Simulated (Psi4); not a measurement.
**SiH2O (SMILES O=[SiH2]): B3LYP/6-31G(d) (Cartesian functions)**

Aim: the energy change on altering one bond length of SiH2O at B3LYP/6-31G* (Cartesian functions), from 2 runs. 

Program for the calculation: Psi4 1.11.

### 1 The structure to begin with

SiH2O: 4 atoms, total charge 0, spin state singlet. SMILES: `O=[SiH2]`. The coordinates come from a PBE0-D4/def2-TZVP relaxation.

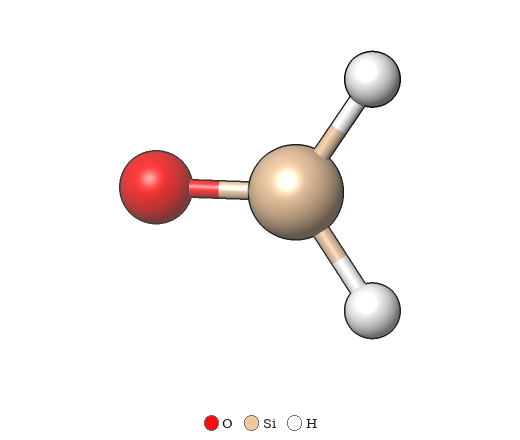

Viewed from a chosen angle; oxygen red, silicon light orange, hydrogen white.

### 2 A single-point energy at B3LYP/6-31G(d) (Cartesian functions)

The input, calc.dat:

```
memory 2200 mb

molecule {
  0 1
  O     -0.283200     0.413500     1.469500
  Si    -0.006700     0.009800     0.034900
  H      0.439900    -1.346000    -0.376200
  H     -0.150000     0.922700    -1.128300
  units angstrom
  symmetry c1
}

set {
  basis                6-31G*
  puream               false
  e_convergence        1e-09
  d_convergence        1e-08
  scf_type             pk
  dft_radial_points    99
  dft_spherical_points 590
}

energy('b3lyp')
print_variables()
```

The run is started by

```console
$ psi4 calc.dat calc.out -n 1
```

calc.out:

```text
[...]
  Running in c1 symmetry.
[...]
  Nuclear repulsion =   52.484789994440831
[...]
  Multiplicity = 1
[...]
  Nalpha       = 12
  Nbeta        = 12
[...]
    Number of basis functions: 38
[...]
   @RKS iter   1:  -365.62397614479710   -2.31001e-01   2.11097e-02 DIIS/ADIIS
[...]
   @RKS iter  10:  -365.89739245127112   -2.95586e-12   4.24591e-09 DIIS
[...]
    Orbital Energies [Eh]
    ---------------------
    Doubly Occupied:
       1A    -66.171323     2A    -19.121671     3A     -5.324495
       4A     -3.687265     5A     -3.680313     6A     -3.680052
       7A     -0.928418     8A     -0.526553     9A     -0.398217
      10A     -0.354101    11A     -0.320476    12A     -0.286671
[...]
  @RKS Final Energy:  -365.89739245127112
   => Energetics <=
    Nuclear Repulsion Energy =             52.4847899944408312
    One-Electron Energy =                -610.3715283859215788
    Two-Electron Energy =                 216.3961763857098504
    DFT Exchange-Correlation Energy =     -24.4068304455002050
    Empirical Dispersion Energy =           0.0000000000000000
    VV10 Nonlocal Energy =                  0.0000000000000000
    Total Energy =                       -365.8973924512711164
[...]
 Multipole Moments:
 ------------------------------------------------------------------------------------
     Multipole            Electronic (a.u.)      Nuclear  (a.u.)        Total (a.u.)
 ------------------------------------------------------------------------------------
 L = 1.  Multiply by 2.5417464519 to convert [e a0] to [Debye]
 Dipole X            :         -0.2096081            0.4532372            0.2436291
 Dipole Y            :          0.3060917           -0.6618064           -0.3557146
 Dipole Z            :          1.0883438           -2.3521705           -1.2638267
 Magnitude           :                                                    1.3353449
[...]
```

Run time: 10 s. Hardware: 1 thread of Intel Xeon Platinum 8259CL at 2.50GHz (Skylake/Cascade Lake), shared host; peak memory 0.45 GiB.

### 3 The distorted shape, same level

The input, job.dat:

```
memory 2.2 GB

molecule geom {
  0 1
  O     -0.31854168    -0.59864634     4.53538427
  Si     0.20396759    -1.36152878     1.82438317
  H      1.04791928    -3.92361946     1.04751676
  H     -0.28345892     1.74365030    -2.13217799
  units bohr
  symmetry c1
}

set basis 6-31G*
set puream false
set e_convergence 1e-09
set d_convergence 1e-08
set scf_type pk
set dft_radial_points 99
set dft_spherical_points 590

result, w = energy('b3lyp', return_wfn=True)
```

The run is started by

```console
$ psi4 -n 1 job.dat job.out
```

job.out:

```text
[...]
  Running in c1 symmetry.
[...]
  Nuclear repulsion =   49.739074108100780
[...]
  Multiplicity = 1
[...]
  Nalpha       = 12
  Nbeta        = 12
[...]
    Number of basis functions: 38
[...]
   @RKS iter   1:  -365.44879191633447   -2.14047e-01   2.19786e-02 ADIIS/DIIS
[...]
   @RKS iter  13:  -365.78207965623125   -4.54747e-13   1.88157e-09 DIIS
[...]
    Orbital Energies [Eh]
    ---------------------
    Doubly Occupied:
       1A    -66.212523     2A    -19.153121     3A     -5.360367
       4A     -3.722210     5A     -3.717734     6A     -3.715640
       7A     -0.954876     8A     -0.519909     9A     -0.387406
      10A     -0.343809    11A     -0.342996    12A     -0.268526
[...]
  @RKS Final Energy:  -365.78207965623125
   => Energetics <=
    Nuclear Repulsion Energy =             49.7390741081007803
    One-Electron Energy =                -604.2972642765163300
    Two-Electron Energy =                 213.0571991689839990
    DFT Exchange-Correlation Energy =     -24.2810886567996747
    Empirical Dispersion Energy =           0.0000000000000000
    VV10 Nonlocal Energy =                  0.0000000000000000
    Total Energy =                       -365.7820796562312466
[...]
 Multipole Moments:
 ------------------------------------------------------------------------------------
     Multipole            Electronic (a.u.)      Nuclear  (a.u.)        Total (a.u.)
 ------------------------------------------------------------------------------------
 L = 1.  Multiply by 2.5417464519 to convert [e a0] to [Debye]
 Dipole X            :         -0.0355636            0.3505476            0.3149839
 Dipole Y            :         -0.7951950           -0.0076150           -0.8028100
 Dipole Z            :          2.4806731           -3.1857291           -0.7050560
 Magnitude           :                                                    1.1139222
[...]
```

Wall time 12 s (1 thread of Intel Xeon Platinum 8259CL at 2.50GHz (Skylake/Cascade Lake), shared host); peak memory 0.43 GiB.

### 4 Outcome

Level: B3LYP/6-31G* (Cartesian functions).

```
                                                          quantity          value
                                         first shape: total energy  -365.89739 Eh
                                        first shape: dipole moment         3.39 D
                                          first shape: HOMO energy       -7.80 eV
                                          first shape: LUMO energy       -2.04 eV
                                        first shape: HOMO–LUMO gap        5.76 eV
                                     distorted shape: total energy  -365.78208 Eh
                                    distorted shape: dipole moment         2.83 D
                                      distorted shape: HOMO energy       -7.31 eV
                                      distorted shape: LUMO energy       -3.67 eV
                                    distorted shape: HOMO–LUMO gap        3.63 eV
energy change with the Si2–H4 bond stretched from 1.486 to 2.674 Å       3.138 eV
```

In words: One bond (distorted shape) is far stretched, which a spin-restricted single reference describes badly; a broken-symmetry solution may lie lower. With the Si2–H4 bond stretched from 1.486 to 2.674 Å the energy rises by 3.14 eV (72 kcal/mol). The first shape isn't relaxed at this level, so the change isn't measured from a minimum. A restricted reference can't describe the breaking bond well at this length.
